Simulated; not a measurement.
**AlN: geometry relaxation (part 1 of 2)**

System: AlN (P1, 12 atoms in the cell).
Method: DFT PBE, scalar-relativistic, plane waves, PAW, no spin polarisation.

The structure was made by a generator, so it may or may not be a known phase.

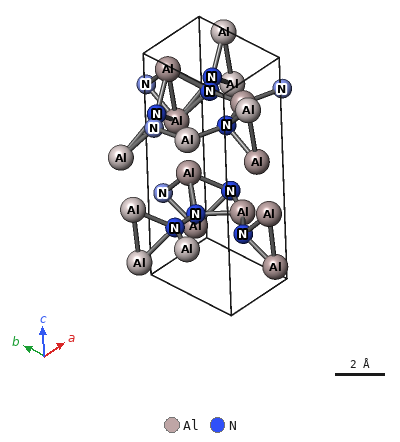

Fig. 1: The starting structure (ball-and-stick view of the cell of the calculation, seen at an oblique angle; neighbours outside the cell are drawn fainter).

The input:
```yaml
crystal:
  lattice:
    - [3.6159412176, 0.0, 0.0]
    - [1.1582918903, 5.2531398886, 0.0]
    - [1.3462532862, 0.2389300259, 9.6480853892]
  atoms:
    - { symbol: Al, position: [0.3248932178, 0.9298752188, 0.887295899] }
    - { symbol: Al, position: [0.6348893507, 0.9355056516, 0.3656584183] }
    - { symbol: Al, position: [0.4542723487, 0.9360950045, 0.6316213177] }
    - { symbol: Al, position: [0.7147622863, 0.9367746883, 0.1133127107] }
    - { symbol: Al, position: [0.8176299444, 0.3466576717, 0.759647809] }
    - { symbol: Al, position: [0.8681961449, 0.4381814782, 0.2404851272] }
    - { symbol: "N", position: [0.7405640427, 0.7097413539, 0.7599127602] }
    - { symbol: "N", position: [0.44831066, 0.7277564572, 0.2495210782] }
    - { symbol: "N", position: [0.0134429158, 0.8675478906, 0.7474195208] }
    - { symbol: "N", position: [0.0728799455, 0.7275498731, 0.2512042714] }
    - { symbol: "N", position: [0.3551320121, 0.2316968063, 0.7573799222] }
    - { symbol: "N", position: [0.5550271311, 0.2126179058, 0.2365411655] }
basis:
  ecutwfc: 420
kpoints:
  mp_grid: { grid: [6, 4, 2] }
hamiltonian:
  xc: pbe
scf:
  occupations: { method: gaussian, width: 0.1 }
  lower_state_search: "off"
output:
  forces: true
  stress: true
  eigenvalues: true
relax:
  adjacent_minimum: "off"
  f_tol: 0.04
  max_steps: 70
  cell: { stress_tol: 0.4 }
```

Launch command:
```bash
dft run input.yaml --threads 1 --pin off --max-ram 2560MiB --backend cpu --events-out ev --progress --plain --runs-dir out
```

What the program printed:
```
Engine: dft, aarch64-unknown-linux-gnu
Pseudopotentials: kind: paw
Pseudopotential: Al, paw, valence charge 3, recommended cutoff 420 eV (normal), Al.paw
Pseudopotential: N, paw, valence charge 5, recommended cutoff 420 eV (normal), N.paw
Functional definition: PBE
  parameter kappa = 0.804
  parameter beta = 0.06672455060314922
  exchange = pbe_x(kappa = kappa, mu = beta*pi^2/3)
  correlation = pbe_c(beta = beta)
Crystal: 12 atoms, lattice volume = 183.266 Å³
Basis set: ecut = 420 eV, 3551 PW (Γ), exchange–correlation on 50×72×144 points (8 copies of the dense FFT grid, shifted against one another)
Bands: 36, of which v1, the nominal top of the filled ones, is band 24 counted from 1 (23 counted from 0)
Symmetry: 1 space group operations
Space group: P1 (ITA 1), of the structure as read, at distance tolerance 5.7e-5 Å
k-points: 28 of 48 (time reversal used)
Non-local potential: Al, projectors of the file, l = 0: 2, l = 1: 2, l = 2: 1
Non-local potential: N, projectors of the file, l = 0: 2, l = 1: 2, l = 2: 1
PAW form: soft (Blöchl's): semilocal exchange-correlation on the pseudo side does not see the compensation charge
PAW one-centre angular grid: Al, 110 points (default); XC on 64 Gauss nodes
PAW one-centre angular grid: N, 110 points (default); XC on 64 Gauss nodes
Initial density: superposition of atomic densities (neutral atoms: chi_scale 0, normalization atom), corrected by the library's trained network
Initial wavefunctions: pseudopotential atomic-orbital guess
Functional: x = pbe(κ = 0.804, μ = 0.2195149727645171), c = pbe(β = 0.06672455060314922)
SCF iter   1: F=—  HF=-5530.706227 eV  |F-HF|=—  |Δ(HF+E_count)|=         —  Δρ=7.32e-3  dr2=2.67e-1  ethr=1.77e-3  ⟨swp⟩=7.1  Hψ=5323  notcnv=0  defer=20
preconditioner: auto → LDOS  [metal: Δε(μ)=0.008 eV  Ē_g=9.797 eV  σ=0.100 eV  W_gap=0.05  n_scr=32 (ndim 8)  ℏωp=18.2 eV  f_vac=0.025  D(μ)=1.87/eV (n_scr^D=8)  β→1.0]
SCF iter   2: F=—  HF=-5530.694685 eV  |F-HF|=—  |Δ(HF+E_count)|=   1.15e-2  Δρ=4.93e-3  dr2=7.74e-2  ethr=5.57e-4  ⟨swp⟩=2.2  Hψ=1782  notcnv=0  defer=161
SCF iter   3: F=—  HF=-5530.685130 eV  |F-HF|=—  |Δ(HF+E_count)|=   9.56e-3  Δρ=2.44e-3  dr2=1.77e-2  ethr=1.61e-4  ⟨swp⟩=2.0  Hψ=1636  notcnv=0  defer=161
SCF iter   4: F=—  HF=-5530.682631 eV  |F-HF|=—  |Δ(HF+E_count)|=   2.50e-3  Δρ=7.53e-4  dr2=1.98e-3  ethr=3.68e-5  ⟨swp⟩=2.2  Hψ=1193  notcnv=0  defer=161
SCF iter   5: F=—  HF=-5530.682516 eV  |F-HF|=—  |Δ(HF+E_count)|=   1.15e-4  Δρ=3.78e-4  dr2=2.71e-4  ethr=4.12e-6  ⟨swp⟩=2.8  Hψ=1505  notcnv=0  defer=161
SCF iter   6: F=—  HF=-5530.682519 eV  |F-HF|=—  |Δ(HF+E_count)|=   3.24e-6  Δρ=2.43e-4  dr2=9.81e-5  ethr=5.64e-7  ⟨swp⟩=2.2  Hψ=1353  notcnv=0  defer=161
SCF iter   7: F=—  HF=-5530.682684 eV  |F-HF|=—  |Δ(HF+E_count)|=   1.64e-4  Δρ=1.62e-4  dr2=4.16e-5  ethr=2.04e-7  ⟨swp⟩=2.4  Hψ=1542  notcnv=0  defer=161
SCF iter   8: F=—  HF=-5530.682680 eV  |F-HF|=—  |Δ(HF+E_count)|=   3.66e-6  Δρ=5.25e-5  dr2=4.94e-6  ethr=8.68e-8  ⟨swp⟩=2.1  Hψ=1422  notcnv=0  defer=161
SCF iter   9: F=—  HF=-5530.682680 eV  |F-HF|=—  |Δ(HF+E_count)|=   1.48e-7  Δρ=1.74e-5  dr2=5.82e-7  ethr=1.03e-8  ⟨swp⟩=2.0  Hψ=1451  notcnv=0  defer=161
SCF iter  10: F=—  HF=-5530.682680 eV  |F-HF|=—  |Δ(HF+E_count)|=   1.22e-7  Δρ=7.37e-6  dr2=2.64e-7  ethr=1.21e-9  ⟨swp⟩=2.0  Hψ=1383  notcnv=0  defer=161
SCF iter  11: F=-5530.682680 eV  HF=-5530.682680 eV  |F-HF|=4.80e-10  |Δ(HF+E_count)|=   3.01e-8  Δρ=3.93e-6  dr2=2.35e-8  ethr=2.08e-10  ⟨swp⟩=11.0  Hψ=5006  notcnv=0
SCF 1 converged in 11 iterations: F = -5530.682680 eV  dr2 = 2.35e-8
  greatest PAW one-centre occupation: 0.795 electrons in one spin orbital (limit 2), on the N atom at site 7 (counted from 0), in its partial waves of l = 0
relax step   1: F+E_penalty+E_count = -5530.68267990 eV  Δ(F+E_penalty+E_count) = +0.000e0 eV  max|allowed force component| = 5.802e-2 eV/Å  Δτ_max = 0.0000 Å  P = +0.188 GPa  Ω = 183.266 Å³  (11 SCF iters, dr2 threshold 1.00e-7 eV, accepted)
Crystal: 12 atoms, lattice volume = 183.673 Å³
Basis set: ecut = 420 eV, 3559 PW (Γ), exchange–correlation on 50×72×144 points (8 copies of the dense FFT grid, shifted against one another)
Initial density: handed on by an earlier stage of this run
Initial wavefunctions: those handed on with the density
iter 1 solved again at ethr=3.75e-6 eV; its pass at ethr=3.10e-3 eV (dr2=1.80e-3 eV) is discarded
SCF iter   1: F=—  HF=-5530.683912 eV  |F-HF|=—  |Δ(HF+E_count)|=         —  Δρ=1.25e-3  dr2=1.87e-3  ethr=3.75e-6  ⟨swp⟩=2.2  Hψ=4971  notcnv=0
preconditioner: auto → LDOS  [metal: Δε(μ)=0.055 eV  Ē_g=9.728 eV  σ=0.100 eV  W_gap=0.30  n_scr=32 (ndim 8)  ℏωp=18.2 eV  f_vac=0.059  D(μ)=2.29/eV (n_scr^D=10)  β→1.0]
SCF iter   2: F=—  HF=-5530.683733 eV  |F-HF|=—  |Δ(HF+E_count)|=   1.79e-4  Δρ=5.83e-4  dr2=5.37e-4  ethr=3.75e-6  ⟨swp⟩=2.0  Hψ=1680  notcnv=0
SCF iter   3: F=—  HF=-5530.683823 eV  |F-HF|=—  |Δ(HF+E_count)|=   9.01e-5  Δρ=3.20e-4  dr2=2.33e-4  ethr=1.12e-6  ⟨swp⟩=2.0  Hψ=1635  notcnv=0
SCF iter   4: F=—  HF=-5530.683784 eV  |F-HF|=—  |Δ(HF+E_count)|=   3.89e-5  Δρ=1.52e-4  dr2=3.86e-5  ethr=4.85e-7  ⟨swp⟩=2.0  Hψ=1282  notcnv=0
SCF iter   5: F=—  HF=-5530.683781 eV  |F-HF|=—  |Δ(HF+E_count)|=   3.58e-6  Δρ=9.39e-5  dr2=1.49e-5  ethr=8.04e-8  ⟨swp⟩=2.2  Hψ=1648  notcnv=0
SCF iter   6: F=—  HF=-5530.683780 eV  |F-HF|=—  |Δ(HF+E_count)|=   6.65e-7  Δρ=5.10e-5  dr2=6.45e-6  ethr=3.10e-8  ⟨swp⟩=2.4  Hψ=1634  notcnv=0
SCF iter   7: F=-5530.683779 eV  HF=-5530.683779 eV  |F-HF|=4.55e-7  |Δ(HF+E_count)|=   9.10e-7  Δρ=2.21e-5  dr2=8.30e-7  ethr=2.20e-9  ⟨swp⟩=5.1  Hψ=4376  notcnv=0
SCF 2 converged in 7 iterations: F = -5530.683779 eV  dr2 = 8.30e-7
  greatest PAW one-centre occupation: 0.795 electrons in one spin orbital (limit 2), on the N atom at site 11 (counted from 0), in its partial waves of l = 0
relax step   2: F+E_penalty+E_count = -5530.68377854 eV  Δ(F+E_penalty+E_count) = -1.099e-3 eV  max|allowed force component| = 6.021e-2 eV/Å  Δτ_max = 0.0084 Å  P = +0.036 GPa  Ω = 183.673 Å³  energy of the carried Pulay correction = -8.255e-4 eV  (7 SCF iters, dr2 threshold 1.05e-6 eV, accepted)
Crystal: 12 atoms, lattice volume = 183.859 Å³
Basis set: ecut = 420 eV, 3567 PW (Γ), exchange–correlation on 50×72×144 points (8 copies of the dense FFT grid, shifted against one another)
iter 1 solved again at ethr=8.19e-6 eV; its pass at ethr=3.10e-3 eV (dr2=3.93e-3 eV) is discarded
SCF iter   1: F=—  HF=-5530.684932 eV  |F-HF|=—  |Δ(HF+E_count)|=         —  Δρ=1.85e-3  dr2=4.13e-3  ethr=8.19e-6  ⟨swp⟩=2.4  Hψ=4724  notcnv=0
preconditioner: auto → LDOS  [metal: Δε(μ)=0.055 eV  Ē_g=9.726 eV  σ=0.100 eV  W_gap=0.30  n_scr=32 (ndim 8)  ℏωp=18.2 eV  f_vac=0.059  D(μ)=2.19/eV (n_scr^D=10)  β→1.0]
SCF iter   2: F=—  HF=-5530.684491 eV  |F-HF|=—  |Δ(HF+E_count)|=   4.40e-4  Δρ=7.69e-4  dr2=1.12e-3  ethr=8.19e-6  ⟨swp⟩=2.0  Hψ=1678  notcnv=0
SCF iter   3: F=—  HF=-5530.684377 eV  |F-HF|=—  |Δ(HF+E_count)|=   1.14e-4  Δρ=4.68e-4  dr2=6.20e-4  ethr=2.33e-6  ⟨swp⟩=2.0  Hψ=1611  notcnv=0
SCF iter   4: F=—  HF=-5530.684284 eV  |F-HF|=—  |Δ(HF+E_count)|=   9.31e-5  Δρ=2.70e-4  dr2=1.22e-4  ethr=1.29e-6  ⟨swp⟩=2.5  Hψ=1531  notcnv=0
SCF iter   5: F=—  HF=-5530.684392 eV  |F-HF|=—  |Δ(HF+E_count)|=   1.08e-4  Δρ=1.72e-4  dr2=5.23e-5  ethr=2.55e-7  ⟨swp⟩=2.0  Hψ=1580  notcnv=0
SCF iter   6: F=—  HF=-5530.684388 eV  |F-HF|=—  |Δ(HF+E_count)|=   3.71e-6  Δρ=7.73e-5  dr2=1.41e-5  ethr=1.09e-7  ⟨swp⟩=2.3  Hψ=1602  notcnv=0
SCF iter   7: F=—  HF=-5530.684386 eV  |F-HF|=—  |Δ(HF+E_count)|=   2.03e-6  Δρ=2.70e-5  dr2=1.36e-6  ethr=2.94e-8  ⟨swp⟩=2.3  Hψ=1498  notcnv=0
SCF iter   8: F=-5530.684386 eV  HF=-5530.684386 eV  |F-HF|=6.15e-8  |Δ(HF+E_count)|=   2.01e-8  Δρ=9.96e-6  dr2=1.64e-7  ethr=4.72e-10  ⟨swp⟩=5.2  Hψ=4465  notcnv=0
SCF 3 converged in 8 iterations: F = -5530.684386 eV  dr2 = 1.64e-7
relax step   3: F+E_penalty+E_count = -5530.68438636 eV  Δ(F+E_penalty+E_count) = -6.078e-4 eV  max|allowed force component| = 4.442e-2 eV/Å  Δτ_max = 0.0112 Å  P = -0.036 GPa  Ω = 183.859 Å³  energy of the carried Pulay correction = -1.201e-3 eV  (8 SCF iters, dr2 threshold 2.27e-7 eV, accepted)
Crystal: 12 atoms, lattice volume = 183.967 Å³
Basis set: ecut = 420 eV, 3575 PW (Γ), exchange–correlation on 50×72×144 points (8 copies of the dense FFT grid, shifted against one another)
iter 1 solved again at ethr=4.72e-6 eV; its pass at ethr=3.10e-3 eV (dr2=2.26e-3 eV) is discarded
SCF iter   1: F=—  HF=-5530.684340 eV  |F-HF|=—  |Δ(HF+E_count)|=         —  Δρ=1.18e-3  dr2=2.36e-3  ethr=4.72e-6  ⟨swp⟩=2.0  Hψ=4954  notcnv=0
preconditioner: auto → LDOS  [metal: Δε(μ)=0.054 eV  Ē_g=9.721 eV  σ=0.100 eV  W_gap=0.29  n_scr=32 (ndim 8)  ℏωp=18.2 eV  f_vac=0.059  D(μ)=2.23/eV (n_scr^D=10)  β→1.0]
SCF iter   2: F=—  HF=-5530.684187 eV  |F-HF|=—  |Δ(HF+E_count)|=   1.53e-4  Δρ=5.43e-4  dr2=7.67e-4  ethr=4.72e-6  ⟨swp⟩=2.0  Hψ=1572  notcnv=0
SCF iter   3: F=—  HF=-5530.684013 eV  |F-HF|=—  |Δ(HF+E_count)|=   1.74e-4  Δρ=2.68e-4  dr2=2.66e-4  ethr=1.60e-6  ⟨swp⟩=2.0  Hψ=1601  notcnv=0
SCF iter   4: F=—  HF=-5530.683967 eV  |F-HF|=—  |Δ(HF+E_count)|=   4.60e-5  Δρ=1.16e-4  dr2=2.61e-5  ethr=5.54e-7  ⟨swp⟩=2.5  Hψ=1446  notcnv=0
SCF iter   5: F=—  HF=-5530.684061 eV  |F-HF|=—  |Δ(HF+E_count)|=   9.40e-5  Δρ=7.36e-5  dr2=9.34e-6  ethr=5.44e-8  ⟨swp⟩=2.8  Hψ=1711  notcnv=0
SCF iter   6: F=—  HF=-5530.684061 eV  |F-HF|=—  |Δ(HF+E_count)|=   2.12e-7  Δρ=4.89e-5  dr2=3.86e-6  ethr=1.95e-8  ⟨swp⟩=2.0  Hψ=1608  notcnv=0
SCF iter   7: F=—  HF=-5530.684061 eV  |F-HF|=—  |Δ(HF+E_count)|=   2.62e-7  Δρ=2.46e-5  dr2=1.07e-6  ethr=8.04e-9  ⟨swp⟩=2.4  Hψ=1551  notcnv=0
SCF iter   8: F=—  HF=-5530.684061 eV  |F-HF|=—  |Δ(HF+E_count)|=   1.09e-7  Δρ=1.20e-5  dr2=2.98e-7  ethr=2.23e-9  ⟨swp⟩=2.4  Hψ=1539  notcnv=0
SCF iter   9: F=-5530.684061 eV  HF=-5530.684061 eV  |F-HF|=2.79e-8  |Δ(HF+E_count)|=   7.97e-9  Δρ=5.27e-6  dr2=5.03e-8  ethr=2.57e-10  ⟨swp⟩=6.4  Hψ=3820  notcnv=0
SCF 4 converged in 9 iterations: F = -5530.684061 eV  dr2 = 5.03e-8
relax step   4: F+E_penalty+E_count = -5530.68406053 eV  Δ(F+E_penalty+E_count) = +3.258e-4 eV  max|allowed force component| = 5.139e-2 eV/Å  Δτ_max = 0.0117 Å  P = -0.067 GPa  Ω = 183.967 Å³  energy of the carried Pulay correction = -1.420e-3 eV  (9 SCF iters, dr2 threshold 1.23e-7 eV, rejected (line search))
Crystal: 12 atoms, lattice volume = 183.940 Å³
iter 1 solved again at ethr=3.15e-6 eV; its pass at ethr=3.10e-3 eV (dr2=1.51e-3 eV) is discarded
SCF iter   1: F=—  HF=-5530.685052 eV  |F-HF|=—  |Δ(HF+E_count)|=         —  Δρ=1.20e-3  dr2=1.61e-3  ethr=3.15e-6  ⟨swp⟩=2.6  Hψ=4999  notcnv=0
preconditioner: auto → LDOS  [metal: Δε(μ)=0.054 eV  Ē_g=9.728 eV  σ=0.100 eV  W_gap=0.29  n_scr=32 (ndim 8)  ℏωp=18.2 eV  f_vac=0.059  D(μ)=2.23/eV (n_scr^D=10)  β→1.0]
SCF iter   2: F=—  HF=-5530.684978 eV  |F-HF|=—  |Δ(HF+E_count)|=   7.41e-5  Δρ=5.13e-4  dr2=6.33e-4  ethr=3.15e-6  ⟨swp⟩=2.0  Hψ=1683  notcnv=0
SCF iter   3: F=—  HF=-5530.684891 eV  |F-HF|=—  |Δ(HF+E_count)|=   8.69e-5  Δρ=3.27e-4  dr2=3.08e-4  ethr=1.32e-6  ⟨swp⟩=2.0  Hψ=1596  notcnv=0
SCF iter   4: F=—  HF=-5530.684835 eV  |F-HF|=—  |Δ(HF+E_count)|=   5.58e-5  Δρ=1.29e-4  dr2=3.47e-5  ethr=6.41e-7  ⟨swp⟩=2.5  Hψ=1424  notcnv=0
SCF iter   5: F=—  HF=-5530.684918 eV  |F-HF|=—  |Δ(HF+E_count)|=   8.29e-5  Δρ=7.70e-5  dr2=1.12e-5  ethr=7.23e-8  ⟨swp⟩=2.5  Hψ=1592  notcnv=0
SCF iter   6: F=—  HF=-5530.684918 eV  |F-HF|=—  |Δ(HF+E_count)|=   2.99e-7  Δρ=4.54e-5  dr2=4.34e-6  ethr=2.33e-8  ⟨swp⟩=2.7  Hψ=1680  notcnv=0
SCF iter   7: F=—  HF=-5530.684917 eV  |F-HF|=—  |Δ(HF+E_count)|=   5.56e-7  Δρ=2.12e-5  dr2=9.44e-7  ethr=9.03e-9  ⟨swp⟩=2.7  Hψ=1721  notcnv=0
SCF iter   8: F=—  HF=-5530.684917 eV  |F-HF|=—  |Δ(HF+E_count)|=   1.04e-7  Δρ=9.24e-6  dr2=1.41e-7  ethr=1.97e-9  ⟨swp⟩=2.5  Hψ=1607  notcnv=0
SCF iter   9: F=—  HF=-5530.684917 eV  |F-HF|=—  |Δ(HF+E_count)|=   2.03e-8  Δρ=3.34e-6  dr2=2.04e-8  ethr=2.93e-10  ⟨swp⟩=2.5  Hψ=1624  notcnv=0
SCF iter  10: F=-5530.684917 eV  HF=-5530.684917 eV  |F-HF|=1.49e-9  |Δ(HF+E_count)|=  1.95e-10  Δρ=1.42e-6  dr2=3.39e-9  ethr=1.60e-11  ⟨swp⟩=5.4  Hψ=3501  notcnv=0
SCF 5 converged in 10 iterations: F = -5530.684917 eV  dr2 = 3.39e-9
relax step   5: F+E_penalty+E_count = -5530.68491704 eV  Δ(F+E_penalty+E_count) = -5.307e-4 eV  max|allowed force component| = 3.591e-2 eV/Å  Δτ_max = 0.0082 Å  P = +0.019 GPa  Ω = 183.940 Å³  energy of the carried Pulay correction = -1.365e-3 eV  (10 SCF iters, accepted)
Initial wavefunctions: pseudopotential atomic-orbital guess (no wavefunctions were taken with the density)
iter 1 solved again at ethr=2.76e-7 eV; its pass at ethr=3.10e-3 eV (dr2=1.33e-4 eV) is discarded
SCF iter   1: F=—  HF=-5530.686417 eV  |F-HF|=—  |Δ(HF+E_count)|=         —  Δρ=4.36e-5  dr2=3.53e-7  ethr=2.76e-7  ⟨swp⟩=3.0  Hψ=8104  notcnv=0
preconditioner: auto → LDOS  [metal: Δε(μ)=0.055 eV  Ē_g=9.726 eV  σ=0.100 eV  W_gap=0.30  n_scr=32 (ndim 8)  ℏωp=18.2 eV  f_vac=0.059  D(μ)=2.27/eV (n_scr^D=10)  β→1.0]
SCF iter   2: F=—  HF=-5530.686516 eV  |F-HF|=—  |Δ(HF+E_count)|=   9.87e-5  Δρ=9.06e-6  dr2=1.55e-7  ethr=7.35e-10  ⟨swp⟩=2.2  Hψ=1713  notcnv=0
SCF iter   3: F=—  HF=-5530.686516 eV  |F-HF|=—  |Δ(HF+E_count)|=   8.04e-9  Δρ=6.13e-6  dr2=8.75e-8  ethr=3.23e-10  ⟨swp⟩=2.0  Hψ=1619  notcnv=0
SCF iter   4: F=-5530.686516 eV  HF=-5530.686516 eV  |F-HF|=7.71e-10  |Δ(HF+E_count)|=   1.37e-8  Δρ=9.78e-7  dr2=1.58e-9  ethr=1.60e-11  ⟨swp⟩=6.9  Hψ=4607  notcnv=0
SCF 6 converged in 4 iterations: F = -5530.686516 eV  dr2 = 1.58e-9
relax step   6: F+E_penalty+E_count = -5530.68651572 eV  Δ(F+E_penalty+E_count) = -1.599e-3 eV  max|allowed force component| = 3.598e-2 eV/Å  Δτ_max = 0.0000 Å  P = +0.033 GPa  Ω = 183.940 Å³  stress off target by 1.05e-1 GPa  SCF on the basis re-selected at this cell (its energy is not comparable with the rows above)  (4 SCF iters)
```

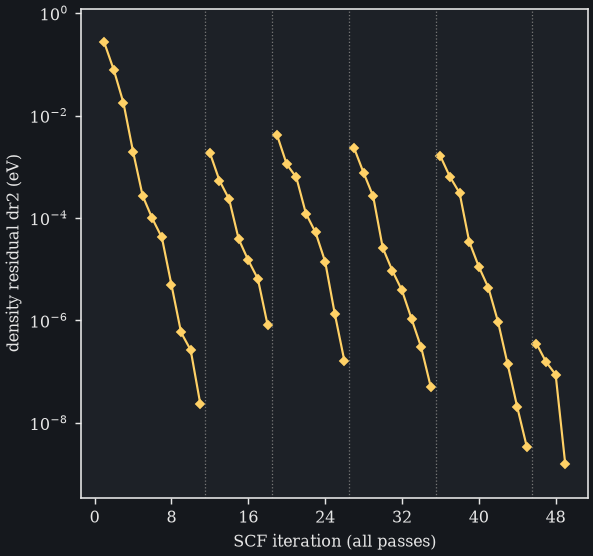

Fig. 2: Convergence of the self-consistent field: density residual dr2 against the SCF iteration. The dotted lines part the SCF passes of the relaxation: geometry steps, rejected trials and re-solves on a re-selected basis. The 6 passes take 4 to 11 iterations each, 49 in all.

Cost: the PBE cell relaxation behind this (12 atoms in its input) needed 2.1 min of wall time on one thread of Arm Neoverse V1, with a peak memory of 0.43 GiB. The host was shared, so the time is rough. The program was a development build.
